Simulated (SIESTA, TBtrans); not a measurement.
# Green-function transport: 2 layers of ZrN(001) between Ta(100) leads (relaxed at zero bias, lead layers held), first of a series, part 4 of 4

Aim: the trend of the conductance over a series that starts from 2 layers of ZrN(001) between Ta(100) leads (relaxed at zero bias, lead layers held). The current runs along the third cell vector; the first and last atoms are layers of the leads.

SIESTA 5.4.2 and TBtrans 5.4.2; PBE, numerical atomic orbitals (DZP), PseudoDojo norm-conserving files converted to PSML; Green functions with half-infinite leads (the session's first sound run).

So far, conductance (G₀): step 5 (transmission at zero bias, 16 atoms, case layers 2) 0.457; step 7 (19 atoms, case layers 3) 0.425; step 8 (20 atoms, case layers 4) 0.292; step 9 (23 atoms, case layers 5) 0.269; step 10 (24 atoms, case layers 6) 0.255.

### 11. T(E) at 0 V, 27 atoms, case layers 7

Level of this step: PBE, numerical atomic orbitals (DZP), PseudoDojo norm-conserving files converted to PSML; Hamiltonian of the periodic cell between leads' self-energies (TBtrans).

System of this step: 7 layers of ZrN(001) between Ta(100) leads as built, then relaxed. The cell holds 27 atoms: 13 Ta, 7 N and 7 Zr. Its edges and angles: a = 3.320 Å, b = 3.320 Å, c = 37.760 Å, α = 90.0°, β = 90.0°, γ = 90.0°. Regions: left electrode layer, 4 atoms (4 Ta); scattering region, 19 atoms (5 Ta, 7 N and 7 Zr); right electrode layer, 4 atoms (4 Ta). The structure's axis is c.

Changed here: layers 7. The self-consistent run for this step, of the same form as before, is left out; it ended after 36 cycles.

File TBT.fdf:

```
TS.Voltage 0 eV
TBT.HS DEV.TSHS
%block TBT.k
  16 0 0 0.0
  0 16 0 0.0
  0 0 1 0.0
%endblock TBT.k
%block TBT.Contour.line
  from -1.02 eV to 1.02 eV
  delta 0.04 eV
  method mid-rule
%endblock TBT.Contour.line
TBT.T.Bulk true
TBT.DOS.Gf true
TBT.T.Eig 0
TBT.Elecs.Eta 0.0001 eV
%include DEV.fdf
```

Launch:

```bash
$ OMP_NUM_THREADS=1 mpirun -n 8 tbtrans TBT.fdf > s5.tbt0.out
```

The log of the run:

```text
[set-up: chosen lines alone; mixer, timer, moment and ruler lines and repeats of a warning are left out throughout]
                           *  WELCOME TO TBtrans  *
reinit: Reading from file TBT.fdf
reinit: System Label: DEV
tbt: Number of transport k-points = 130
tbt: Electronic temperature (reference)             =  300.0000 K
tbt: No applied bias
tbt:           >> Electrodes <<
tbt: >> Left
tbt:   Chemical shift                               =    0.000000 eV
tbt:   Electronic temperature                       =  300.000000 K
[...]
tbt:   Chemical shift                               =    0.000000 eV
tbt:   Electronic temperature                       =  300.000000 K
tbt:   Electrode self-energy imaginary Eta          =  0.1000E-03 eV
ts:              >> TBtrans contour <<
 Left principal cell is perfect!
 Right principal cell is perfect!
Region (19): [A]-device
  [ 5 -- 23 ]
  [ 1 -- 4 ]
  [ 24 -- 27 ]
  [ 20 -- 23 ]
Region (4): [TRI] device region
tbt: [memory] sum of electrode and sparse: 14.712 MB
tbt: Estimated file size of DEV.TBT.nc: 11.998 MB
[...]
Currents (ensure entire Fermi function window):
Left -> Right, V [V] / I [A]:  0.00000     V /  0.00000     A
Left -> Right, V [V] / P [W]:  0.00000     V /  0.00000     W
```

Run time: 1.7 min. Hardware: 8 MPI ranks of Arm Neoverse N1, shared host; peak memory 0.43 GiB.

One spin. Transmission against energy, zero at the Fermi level:

| energy (eV) | transmission |
| --- | --- |
| -1.000 | 0.401 |
| -0.800 | 0.368 |
| -0.600 | 0.353 |
| -0.400 | 0.318 |
| -0.320 | 0.368 |
| -0.200 | 0.285 |
| -0.120 | 0.341 |
| 0.000 | 0.252 |
| 0.040 | 0.288 |
| 0.200 | 0.264 |
| 0.400 | 0.325 |
| 0.560 | 0.284 |
| 0.600 | 0.228 |
| 0.800 | 0.104 |
| 1.000 | 0.0807 |

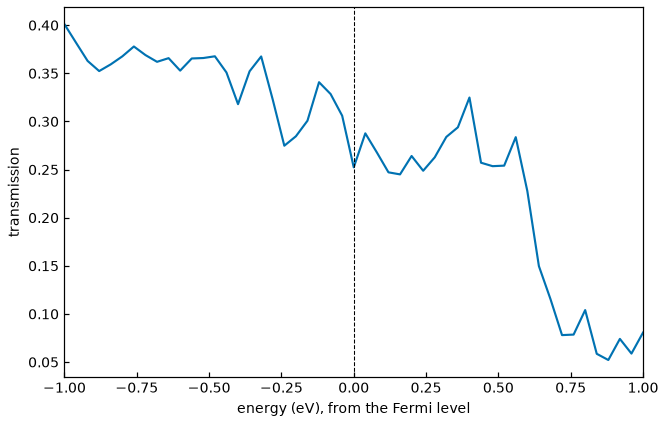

Transmission against energy.

The conductance is 0.281 G0, 0.61 times that of the case layers 2. That is a thermal mean; T at the Fermi level itself gives 0.252 G0, and T(E) is not smooth near it. The layers next to the electrodes carry up to 7.7 times the density of states of their neighbours, as a mean over the energy window, which a clean join to the bulk electrodes would not give, so these densities of states aren't the junction's own. In two junctions of this kind that were run again with their own Hamiltonian in the electrode layers, the excess vanished and the conductance moved by 4 and 5 % (one of them with a smaller broadening too); single k-points can move more. Per area that is a resistance of 0.00507 Ω µm², or 4.51 fΩ m² once the contact resistance of the lead's 2.557 channels (thermal mean) is taken off.

### 12. The series together

The series side by side:

| case | conductance (G₀) |
| --- | --- |
| layers 2 | 0.4568 |
| layers 3 | 0.4255 |
| layers 4 | 0.2920 |
| layers 5 | 0.2692 |
| layers 6 | 0.2548 |
| layers 7 | 0.2805 |

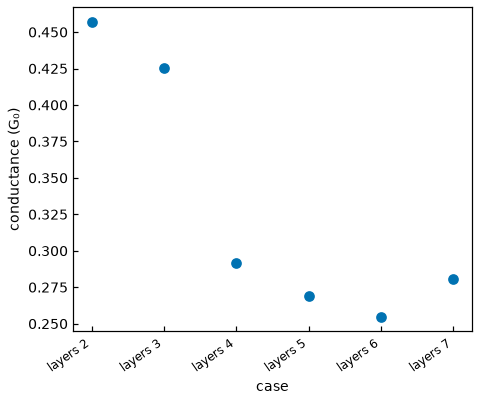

The series as plots.

The runs together. Table of transmission by energy, zero at the Fermi level:

| energy (eV) | layers 2 | layers 3 | layers 4 | layers 5 | layers 6 | layers 7 |
| --- | --- | --- | --- | --- | --- | --- |
| -1.000 | 0.403 | 0.397 | 0.363 | 0.349 | 0.340 | 0.401 |
| -0.880 | 0.466 | 0.484 | 0.446 | 0.335 | 0.432 | 0.352 |
| -0.800 | 0.456 | 0.497 | 0.409 | 0.331 | 0.432 | 0.368 |
| -0.600 | 0.371 | 0.566 | 0.422 | 0.381 | 0.465 | 0.353 |
| -0.560 | 0.391 | 0.576 | 0.426 | 0.386 | 0.501 | 0.365 |
| -0.520 | 0.420 | 0.587 | 0.480 | 0.331 | 0.475 | 0.366 |
| -0.440 | 0.477 | 0.635 | 0.470 | 0.313 | 0.432 | 0.351 |
| -0.400 | 0.460 | 0.651 | 0.471 | 0.339 | 0.416 | 0.318 |
| -0.360 | 0.434 | 0.667 | 0.449 | 0.310 | 0.381 | 0.352 |
| -0.240 | 0.599 | 0.593 | 0.403 | 0.285 | 0.383 | 0.275 |
| -0.200 | 0.580 | 0.559 | 0.391 | 0.265 | 0.332 | 0.285 |
| 0.000 | 0.429 | 0.410 | 0.284 | 0.262 | 0.250 | 0.252 |
| 0.200 | 0.425 | 0.334 | 0.240 | 0.248 | 0.202 | 0.264 |
| 0.400 | 0.373 | 0.256 | 0.213 | 0.311 | 0.157 | 0.325 |
| 0.600 | 0.286 | 0.116 | 0.103 | 0.137 | 0.176 | 0.228 |
| 0.800 | 0.183 | 0.0660 | 0.0539 | 0.0493 | 0.0518 | 0.104 |
| 1.000 | 0.256 | 0.0889 | 0.122 | 0.0717 | 0.0832 | 0.0807 |

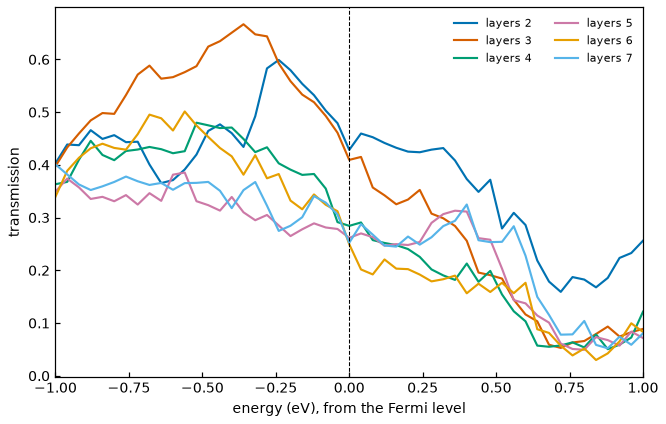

Transmission against energy.

### 13. The series

This step: conductance over a series of junctions (SIESTA post-processed).

The members are gathered to read the trend.

Conductance against layers:

| layers | conductance (G0 = 2e²/h, a cell) |
| --- | --- |
| 2.00 | 0.457 |
| 3.00 | 0.425 |
| 4.00 | 0.292 |
| 5.00 | 0.269 |
| 6.00 | 0.255 |
| 7.00 | 0.281 |

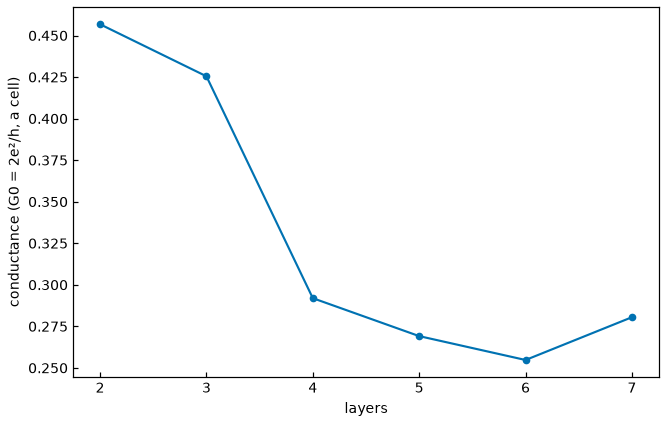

Conductance, plotted against layers.

### 14. Outcome

```
conductance, layers 2                                                                : 0.457 G₀
conductance, layers 7                                                                : 0.281 G₀
largest force component left on a free atom in the relaxation shown, at its settings : 0.0813 eV/Å
```

What this shows: The conductance goes from 0.457 to 0.281 G0 as the number of layers goes from 2 to 7, not monotonically: its largest value, 0.457 G0, lies at 2 and its least, 0.255 G0, at 6. In the case layers 2 the junction passes 18 % of what the lead's channels allow. In the case layers 3 T(E) doesn't run one way near the Fermi level; it lies from 0.36 to 0.49 within 0.08 eV. The transverse mesh and the energy step were not refined, so the conductance is not shown to be converged. The join to the bulk electrodes is poor in 4 of the transmission runs shown, as the density of states beside them shows, so differences of a few per cent between cases aren't significant. The film is strained to the lead's lattice, with one termination and registry. Spin-orbit coupling is left out. Of the session's 28 records, 17 are not shown: repeated electrode runs and relaxations, cycles of the same form as earlier ones, some side tests of settings, or summaries that rest on unsound runs.

[Logs are printed without paths, hosts, clocks, repeated set-up lines and the standing remarks that a program may print on its own settings, such as how far it seeks lower states.]

[Hosts, paths, dates, database ids (printed as entryN), source tags and the programs' standing remarks are cut or masked in the printed files.]

[The hand estimate by Mott's formula is printed only where it lies within 25 % of the full integral.]
